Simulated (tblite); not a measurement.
C$_{3}$H$_{10}$BFSi: geometry relaxation (part 3 of 3)

The same run, continued: C$_{3}$H$_{10}$BFSi, SMILES BC(F)([SiH3])CC; IPEA1-xTB, R-SCC (tblite 0.8.0). The geometry: force field. The settings are looser than a standard set-up, so the numbers are not reference values.

### Trajectory as extended XYZ, continued
```
16
Properties=species:S:1:pos:R:3:forces:R:3 step=43 energy=-593.18439
B    -1.7000   -0.6656   -0.0128   -0.0387  -0.0516  -0.0081
C    -0.2432   -0.2814    0.2440   -0.0602   0.1252   0.0720
F    -0.0385    0.3967    1.5343   -0.0166  -0.0035   0.1124
Si    0.8081   -1.5192    1.3239    0.0210  -0.0618   0.1017
C     0.6136    0.4746   -0.7681   -0.0234   0.0381  -0.0207
C    -0.0205    1.8132   -1.1336    0.0020   0.0111  -0.0789
H    -1.9980   -1.1009   -1.0731    0.0705  -0.0440   0.0264
H    -2.5107   -0.5748    0.8459    0.0406  -0.0267   0.0005
H     1.1976   -2.7072    0.6158   -0.0490  -0.0165  -0.0523
H     2.0211   -0.8660    1.7000    0.0258   0.0321  -0.0430
H     0.0526   -1.9166    2.4663   -0.0647   0.0055   0.0171
H     0.7143   -0.1631   -1.6492    0.0231   0.1045  -0.0653
H     1.6140    0.6488   -0.3591   -0.0264  -0.0417  -0.0551
H    -0.1088    2.4602   -0.2602    0.0801  -0.0867  -0.0068
H     0.5948    2.3133   -1.8833    0.0337   0.0761   0.0038
H    -1.0191    1.6652   -1.5465   -0.0179  -0.0601  -0.0038
16
Properties=species:S:1:pos:R:3:forces:R:3 step=45 energy=-593.19315
B    -1.6927   -0.6845   -0.0010    0.0723  -0.1493  -0.0137
C    -0.2435   -0.2661    0.2333   -0.0856   0.1027   0.1271
F    -0.0373    0.3991    1.5286   -0.0077   0.0278   0.1043
Si    0.7883   -1.5254    1.3207    0.0597  -0.0725   0.0754
C     0.6140    0.4910   -0.7735    0.0474  -0.0235  -0.0264
C    -0.0095    1.8306   -1.1408   -0.0421   0.0319  -0.0712
H    -1.9939   -1.1375   -1.0513    0.0395  -0.0205  -0.0426
H    -2.4800   -0.6401    0.8799   -0.0338   0.0258   0.0371
H     1.1571   -2.7342    0.6250   -0.0530   0.1222   0.0127
H     2.0033   -0.8596    1.6812   -0.0232  -0.0794  -0.0648
H     0.0313   -1.9056    2.4708   -0.0287   0.0295  -0.0295
H     0.7225   -0.1412   -1.6557   -0.0149   0.0310  -0.1242
H     1.6135    0.6599   -0.3644    0.0393  -0.0210   0.0115
H    -0.0959    2.4747   -0.2673    0.0709  -0.0157   0.0578
H     0.6073    2.3304   -1.8890    0.0482   0.0583  -0.0029
H    -1.0073    1.6858   -1.5520   -0.0885  -0.0474  -0.0508
16
Properties=species:S:1:pos:R:3:forces:R:3 step=47 energy=-593.20056
B    -1.6816   -0.7115    0.0116    0.1111  -0.0959   0.0717
C    -0.2483   -0.2427    0.2317    0.0148  -0.0275   0.0234
F    -0.0389    0.4076    1.5299   -0.0025   0.0378   0.0100
Si    0.7691   -1.5320    1.3182   -0.0243   0.0263   0.0128
C     0.6157    0.5055   -0.7796    0.0340  -0.0375  -0.0154
C    -0.0024    1.8473   -1.1507   -0.0128   0.0060   0.0235
H    -1.9830   -1.1796   -1.0309    0.0406  -0.0125  -0.0694
H    -2.4516   -0.6913    0.9090   -0.0628   0.0154   0.0130
H     1.1156   -2.7513    0.6313   -0.0258   0.1268  -0.0014
H     1.9844   -0.8609    1.6612    0.0229  -0.1090  -0.0477
H     0.0144   -1.8975    2.4735   -0.0333   0.0365  -0.0078
H     0.7294   -0.1180   -1.6684   -0.0754  -0.0370  -0.0338
H     1.6162    0.6676   -0.3697    0.0214   0.0121   0.0289
H    -0.0806    2.4834   -0.2706    0.0152   0.0384   0.0311
H     0.6218    2.3487   -1.8933   -0.0241   0.0106   0.0084
H    -1.0030    1.7018   -1.5588    0.0010   0.0095  -0.0472
16
Properties=species:S:1:pos:R:3:forces:R:3 step=48 energy=-593.20267
B    -1.6767   -0.7196    0.0155    0.0994  -0.0536   0.0428
C    -0.2495   -0.2358    0.2348    0.0737  -0.0528  -0.0429
F    -0.0395    0.4157    1.5306   -0.0035   0.0122  -0.0170
Si    0.7642   -1.5329    1.3176   -0.0626   0.0774   0.0076
C     0.6169    0.5072   -0.7808    0.0090  -0.0098   0.0016
C    -0.0021    1.8503   -1.1519    0.0133  -0.0146   0.0386
H    -1.9755   -1.1956   -1.0245    0.0590  -0.0088  -0.0583
H    -2.4494   -0.6922    0.9089   -0.0888  -0.0036   0.0519
H     1.1052   -2.7490    0.6288   -0.0089   0.0664  -0.0356
H     1.9806   -0.8659    1.6567    0.0595  -0.0807  -0.0303
H     0.0140   -1.9001    2.4741   -0.0505   0.0443   0.0147
H     0.7286   -0.1141   -1.6722   -0.0822  -0.0431   0.0189
H     1.6184    0.6678   -0.3703   -0.0132   0.0157   0.0047
H    -0.0779    2.4845   -0.2697   -0.0060   0.0333   0.0082
H     0.6236    2.3536   -1.8929   -0.0517  -0.0120   0.0201
H    -1.0035    1.7032   -1.5604    0.0536   0.0297  -0.0250
16
Properties=species:S:1:pos:R:3:forces:R:3 step=50 energy=-593.20728
B    -1.6650   -0.7391    0.0254   -0.0547   0.0047   0.0299
C    -0.2475   -0.2272    0.2346    0.0348  -0.0260  -0.0606
F    -0.0390    0.4277    1.5282    0.0105  -0.0180  -0.0349
Si    0.7511   -1.5302    1.3183   -0.0499   0.0585   0.0291
C     0.6200    0.5115   -0.7838   -0.0497   0.0316   0.0057
C     0.0006    1.8571   -1.1518    0.0292  -0.0109   0.0314
H    -1.9607   -1.2224   -1.0147    0.0871   0.0023   0.0140
H    -2.4467   -0.7079    0.9167    0.0401  -0.0279  -0.0424
H     1.0832   -2.7434    0.6262    0.0006  -0.0162  -0.0655
H     1.9780   -0.8806    1.6448    0.0850  -0.0316   0.0065
H     0.0054   -1.8977    2.4774   -0.0494   0.0634   0.0207
H     0.7227   -0.1077   -1.6793   -0.0465  -0.0226   0.0914
H     1.6215    0.6707   -0.3705   -0.0465  -0.0036  -0.0557
H    -0.0717    2.4921   -0.2688   -0.0380  -0.0094  -0.0227
H     0.6247    2.3636   -1.8921   -0.0239  -0.0308   0.0202
H    -0.9992    1.7109   -1.5663    0.0714   0.0365   0.0329
16
Properties=species:S:1:pos:R:3:forces:R:3 step=52 energy=-593.21104
B    -1.6523   -0.7589    0.0373   -0.0779   0.0209  -0.0521
C    -0.2439   -0.2198    0.2319   -0.0748   0.0399   0.0046
F    -0.0405    0.4365    1.5253    0.0494  -0.0182  -0.0167
Si    0.7363   -1.5277    1.3206    0.0311  -0.0171   0.0092
C     0.6200    0.5190   -0.7862   -0.0452   0.0083   0.0175
C     0.0060    1.8659   -1.1513   -0.0024   0.0184  -0.0051
H    -1.9397   -1.2524   -1.0005    0.0692  -0.0068   0.0165
H    -2.4363   -0.7347    0.9273    0.0750  -0.0265  -0.0404
H     1.0553   -2.7418    0.6191   -0.0108   0.0023  -0.0133
H     1.9779   -0.8938    1.6292    0.0296  -0.0375   0.0312
H    -0.0128   -1.8880    2.4808   -0.0086   0.0730  -0.0006
H     0.7134   -0.1017   -1.6805   -0.0055  -0.0272   0.0480
H     1.6219    0.6770   -0.3754   -0.0076  -0.0269  -0.0546
H    -0.0655    2.5013   -0.2694   -0.0506  -0.0052   0.0058
H     0.6271    2.3731   -1.8919    0.0531  -0.0225   0.0029
H    -0.9898    1.7233   -1.5722   -0.0240   0.0250   0.0470
```

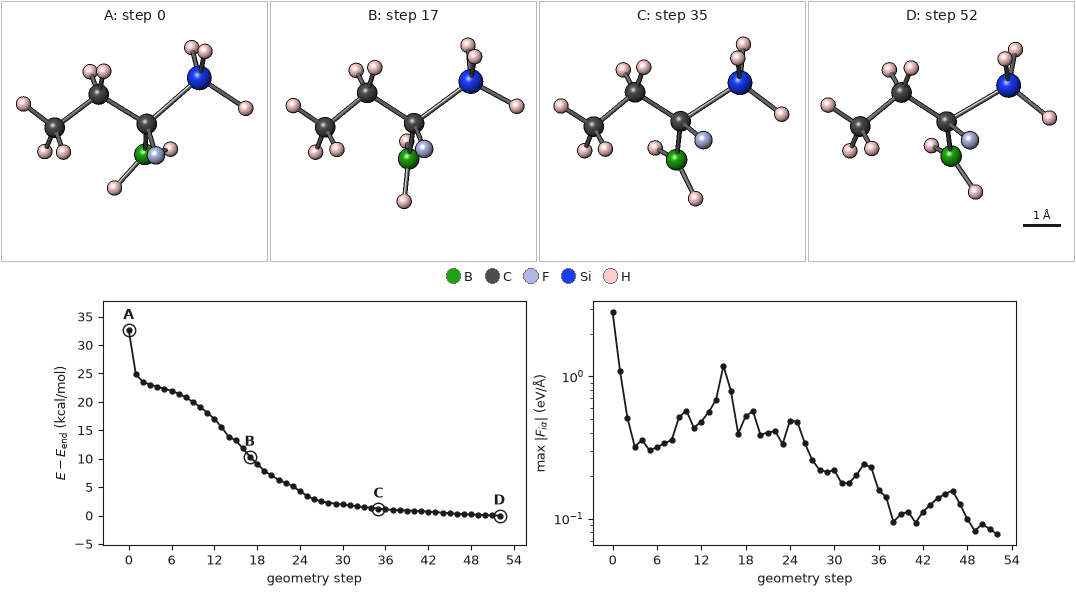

Figure 1. Frames of the relaxation (ball-and-stick view, seen at a tilt) above the curves, on which the letters mark them (steps are counted from 0).

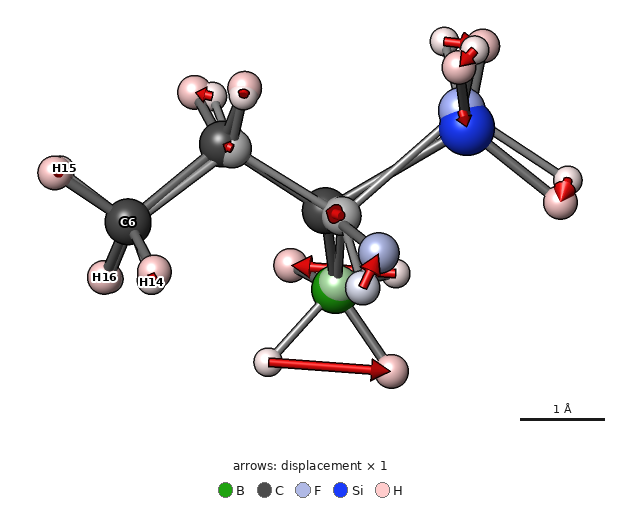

Figure 2. Start (faint) and end (solid) with the displacements as red arrows, at true length (ball-and-stick view, seen at a tilt). The two geometries are laid on each other by the best rigid fit. The energy falls by 32.6 kcal/mol in 52 geometry steps. Largest force component: 2.9 eV/Å at the start, 0.078 eV/Å at the end. The largest move after the best rigid fit is that of H8, 1.48 Å. By element the largest moves are H 1.48 Å, F 0.46 Å, C 0.31 Å, Si 0.22 Å, B 0.10 Å. Distances before and after: Si4–H11 1.536 → 1.427 Å, C2–F3 1.381 → 1.465 Å, C2–Si4 1.911 → 1.964 Å, B1–H8 1.234 → 1.186 Å. Among the angles that change: F3–C2–Si4 108.7° → 74.9°, B1–C2–C5 112.5° → 127.6°, H9–Si4–H10 113.8° → 106.7°. (Atoms are counted from 1 in the order of the input.)

The run was set up as follows.

### Input file (job.py)
```python
"""IPEA1-xTB geometry optimisation with ASE"""
import json
import numpy as np
from ase.io import read
from tblite.ase import TBLite
from ase.units import Debye
from ase.optimize import LBFGS

molecule = read("geom.xyz")
start = molecule.get_positions()

molecule.calc = TBLite(method="IPEA1-xTB", charge=0, verbosity=0)
opt = LBFGS(molecule, trajectory="opt.traj", logfile="-")
done = opt.run(fmax=0.1, steps=400)
print("converged:", done, "after", opt.nsteps, "steps")
print(f"Energy: {molecule.get_potential_energy():.6f} eV")
print(f"Dipole: {np.linalg.norm(molecule.get_dipole_moment()) / Debye:.4f} D")
print("Charges:", np.round(molecule.get_charges(), 4))
print("Final positions (angstrom):")
for a in molecule:
    print(f"{a.symbol:<2} {a.x:12.6f} {a.y:12.6f} {a.z:12.6f}")
print(f"largest displacement {np.linalg.norm(molecule.positions - start, axis=1).max():.4f} angstrom")
json.dump(dict(energy=molecule.get_potential_energy(), forces=molecule.get_forces().tolist(), dipole=molecule.get_dipole_moment().tolist(), charges=molecule.get_charges().tolist(),
               symbols=molecule.get_chemical_symbols(), start=start.tolist(), final=molecule.positions.tolist(), success=bool(done)), open("results.json", "w"))
```

### File geom.xyz
```
16

B     -1.562900    -0.739700     0.074800
C     -0.175600    -0.165400     0.521300
F     -0.373100     0.731100     1.552600
Si     0.904600    -1.605800     1.161500
C      0.593300     0.511500    -0.651000
C     -0.052500     1.843700    -1.100600
H     -1.863600    -1.841000     0.111500
H     -2.403900     0.088500    -0.285700
H      1.032200    -2.578100     0.127400
H      2.141200    -1.138200     1.660300
H      0.105300    -2.253900     2.301900
H      0.691900    -0.165500    -1.484200
H      1.576000     0.783100    -0.313400
H     -0.177200     2.550500    -0.234600
H      0.586700     2.281200    -1.872100
H     -1.045100     1.675300    -1.525400
```

Launched with:
```bash
python job.py
```

### Key numbers

```json
{"quantity": "outcome", "value": "converged"}
{"quantity": "total energy", "value": "−21.800103 hartree"}
{"quantity": "largest force", "value": "0.096 eV/Å"}
{"quantity": "dipole moment", "value": "2.37 D"}
{"quantity": "hardware", "value": "1 thread of Intel Xeon @ 2.50GHz (Skylake/Cascade Lake), 189 GiB of memory available, shared host"}
{"quantity": "wall time", "value": "3.6 s"}
{"quantity": "peak memory", "value": "0.11 GiB"}
```

### Notes

Settings noted for this run: fmax. These settings are looser than, or depart from, a standard set-up, so the numbers are not reference values for this system.
